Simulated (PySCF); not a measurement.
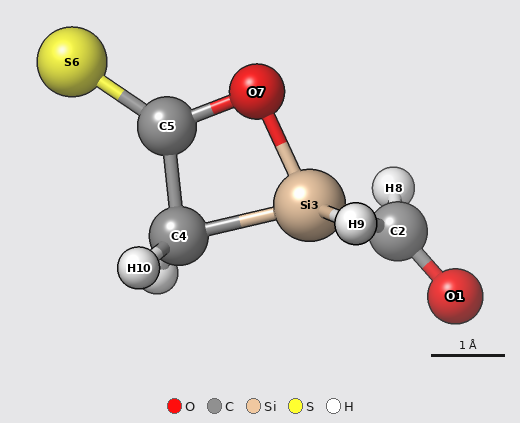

Figure 1. The structure as given in the input (ball-and-stick view, seen at a tilt; atoms are numbered from 1 in the order of the input). Bond lengths as drawn: C–C 1.53 Å, C–H 1.10 to 1.12 Å, C–O 1.21 to 1.36 Å, C–S 1.61 Å, C–Si 1.88 to 1.92 Å, H–Si 1.48 Å and O–Si 1.74 Å.

# Two runs on C3H4O2SSi

System: C3H4O2SSi.
Method of run 1: GIAO PBE0/6-31G* NMR shielding, non-relativistic, gas phase (PySCF 2.14.0).

The geometry comes from this level: PBE0-D3(BJ)/def2-SVP. Text and figures count atoms from 1; the logs count them from 0 in places.

**The input, run 1**
```
{"job": {"kind": "nmr", "xc": "PBE0", "basis": "6-31G*", "pop": true}, "charge": 0, "multiplicity": 1}
O     -2.978462    -0.711982     0.008173
C     -2.036842    -0.462629     0.719605
Si    -0.569940     0.551292     0.012888
C      1.045666    -0.369020    -0.269867
C      1.514125     0.438817     0.939321
S      2.930471     0.424572     1.710824
O      0.446702     1.209992     1.260167
H     -1.990492    -0.852783     1.772979
H     -1.050629     1.566937    -0.955387
H      1.612514    -0.122189    -1.179895
H      1.094875    -1.455800    -0.113703
```

The first line tells a small driver script what to run in PySCF; the rest is the geometry in Å.

Command:
```bash
OMP_NUM_THREADS=1 python <driver script> task.json out
```

Hardware: 1 CPU thread, shared host.

**Output (run 1)**
```
coarse grid: 11160 points
cycle   1  E = -954.1210910124  dE =  1.185e+00  |g| = 9.563e-01  |ddm| = 3.496e+00
cycle   2  E = -953.5240126984  dE =  5.971e-01  |g| = 1.947e+00  |ddm| = 2.274e+00
cycle   3  E = -954.3114461792  dE = -7.874e-01  |g| = 2.098e-01  |ddm| = 1.606e+00
cycle   4  E = -954.3190254878  dE = -7.579e-03  |g| = 1.117e-01  |ddm| = 2.444e-01
cycle   5  E = -954.3211408000  dE = -2.115e-03  |g| = 3.530e-02  |ddm| = 9.817e-02
cycle   6  E = -954.3214295241  dE = -2.887e-04  |g| = 9.010e-03  |ddm| = 4.085e-02
cycle   7  E = -954.3214477743  dE = -1.825e-05  |g| = 4.201e-03  |ddm| = 1.278e-02
cycle   8  E = -954.3214517752  dE = -4.001e-06  |g| = 1.121e-03  |ddm| = 4.429e-03
final grid: 101200 points
cycle   9  E = -954.2424373892  dE =  1.394e-05  |g| = 1.394e-02  |ddm| = 2.257e-02
cycle  10  E = -954.2423084336  dE =  1.290e-04  |g| = 2.732e-02  |ddm| = 3.469e-02
cycle  11  E = -954.2424813006  dE = -1.729e-04  |g| = 2.546e-03  |ddm| = 2.421e-02
cycle  12  E = -954.2424826917  dE = -1.391e-06  |g| = 4.900e-04  |ddm| = 2.392e-03
cycle  13  E = -954.2424827421  dE = -5.042e-08  |g| = 8.184e-05  |ddm| = 4.704e-04
cycle  14  E = -954.2424827436  dE = -1.492e-09  |g| = 4.050e-05  |ddm| = 1.301e-04
cycle  15  E = -954.2424827440  dE = -3.788e-10  |g| = 1.981e-05  |ddm| = 6.115e-05
converged SCF energy = -954.2424827440

GIAO shielding tensors (ppm)
atom      isotropic    diamagn.    paramagn.     s11        s22        s33       span
  0 O     -534.915     393.287    -928.201  -1547.127   -493.375    435.759   1982.886
  1 C      -29.947     254.055    -284.002   -136.337    -57.437    103.935    240.272
  2 Si     420.229     881.837    -461.607    375.620    422.996    462.071     86.451
  3 C      158.115     254.289     -96.174    128.027    145.326    200.992     72.965
  4 C      -16.740     253.993    -270.734   -179.443     47.927     81.295    260.738
  5 S       93.831    1057.537    -963.707   -324.725     85.187    521.030    845.754
  6 O       12.653     394.832    -382.179   -212.594     47.816    202.737    415.331
  7 H       19.742      26.469      -6.727     13.793     21.006     24.427     10.634
  8 H       26.711      29.251      -2.540     23.675     25.326     31.132      7.457
  9 H       28.973      29.585      -0.612     25.741     28.379     32.799      7.059
 10 H       29.118      30.127      -1.010     26.153     28.414     32.787      6.634
```

Run 2 used a changed input.

**The two runs side by side**

| quantity | run 1 | run 2 |
| --- | --- | --- |
| outcome | converged | converged |
| total energy (hartree) | −954.242483 | −954.296574 |
| HOMO (eV) | −6.61 | −6.57 |
| LUMO (eV) | −2.25 | −2.24 |
| dipole moment (D) | 2.43 | 2.30 |
| shielding of O1 (ppm) | −534.9 | −563.9 |
| shielding of C2 (ppm) | −29.9 | −34.6 |
| shielding of Si3 (ppm) | 420.2 | 434.9 |
| shielding of C4 (ppm) | 158.1 | 159.4 |
| shielding of C5 (ppm) | −16.7 | −22.3 |
| shielding of S6 (ppm) | 93.8 | 106.7 |
| shielding of O7 (ppm) | 12.7 | 9.0 |
| SCF iterations | 15 | 15 |
| basis functions | 114 | 126 |
| wall time (shared host) | 14 s | 16 s |

Which change of the input explains these differences?

The change (lines with − go, lines with + come):
```diff
-"basis": "6-31G*"
+"basis": "cc-pVDZ"
```

The total energy of run 2 is 33.9 kcal/mol lower, which measures the change of settings and not a stability. The dipole moment goes from 2.43 to 2.30 D. Of all shieldings, the largest change is that of O1, by −29.0 ppm. The number of SCF iterations is the same. The basis functions go from 114 to 126.

**Output (run 2)**
```
coarse grid: 11160 points
cycle   1  E = -954.0812792594  dE =  1.220e+00  |g| = 9.655e-01  |ddm| = 6.381e+00
cycle   2  E = -953.4586169398  dE =  6.227e-01  |g| = 1.983e+00  |ddm| = 3.741e+00
cycle   3  E = -954.2732566967  dE = -8.146e-01  |g| = 2.107e-01  |ddm| = 2.465e+00
cycle   4  E = -954.2806986133  dE = -7.442e-03  |g| = 1.159e-01  |ddm| = 4.167e-01
cycle   5  E = -954.2829858088  dE = -2.287e-03  |g| = 3.618e-02  |ddm| = 1.594e-01
cycle   6  E = -954.2832831982  dE = -2.974e-04  |g| = 9.226e-03  |ddm| = 6.790e-02
cycle   7  E = -954.2833022209  dE = -1.902e-05  |g| = 4.294e-03  |ddm| = 1.776e-02
cycle   8  E = -954.2833063628  dE = -4.142e-06  |g| = 1.165e-03  |ddm| = 6.394e-03
final grid: 101200 points
cycle   9  E = -954.2965293531  dE =  1.395e-05  |g| = 1.393e-02  |ddm| = 5.090e-02
cycle  10  E = -954.2963993074  dE =  1.300e-04  |g| = 2.745e-02  |ddm| = 5.415e-02
cycle  11  E = -954.2965725116  dE = -1.732e-04  |g| = 2.491e-03  |ddm| = 3.619e-02
cycle  12  E = -954.2965738310  dE = -1.319e-06  |g| = 4.837e-04  |ddm| = 3.540e-03
cycle  13  E = -954.2965738792  dE = -4.820e-08  |g| = 8.895e-05  |ddm| = 8.090e-04
cycle  14  E = -954.2965738811  dE = -1.913e-09  |g| = 3.704e-05  |ddm| = 2.116e-04
cycle  15  E = -954.2965738814  dE = -3.222e-10  |g| = 1.867e-05  |ddm| = 7.905e-05
converged SCF energy = -954.2965738814

GIAO shielding tensors (ppm)
atom      isotropic    diamagn.    paramagn.     s11        s22        s33       span
  0 O     -563.908     396.924    -960.832  -1617.406   -507.025    432.706   2050.112
  1 C      -34.574     252.327    -286.901   -144.057    -65.070    105.406    249.462
  2 Si     434.887     884.779    -449.893    392.903    440.271    471.486     78.584
  3 C      159.375     249.662     -90.287    127.570    145.704    204.851     77.281
  4 C      -22.310     252.566    -274.875   -190.161     44.942     78.290    268.450
  5 S      106.685    1058.001    -951.316   -307.657     82.446    545.265    852.922
  6 O        8.989     394.034    -385.045   -222.837     42.577    207.226    430.063
  7 H       19.153      27.496      -8.342     12.851     20.625     23.983     11.132
  8 H       26.310      29.784      -3.474     23.298     24.848     30.784      7.486
  9 H       28.264      29.514      -1.249     25.203     27.638     31.951      6.748
 10 H       28.420      30.296      -1.876     25.688     27.634     31.939      6.251
```

Hardware used for the timed runs behind this: one thread of Arm Neoverse V1. The machines were shared with other jobs.
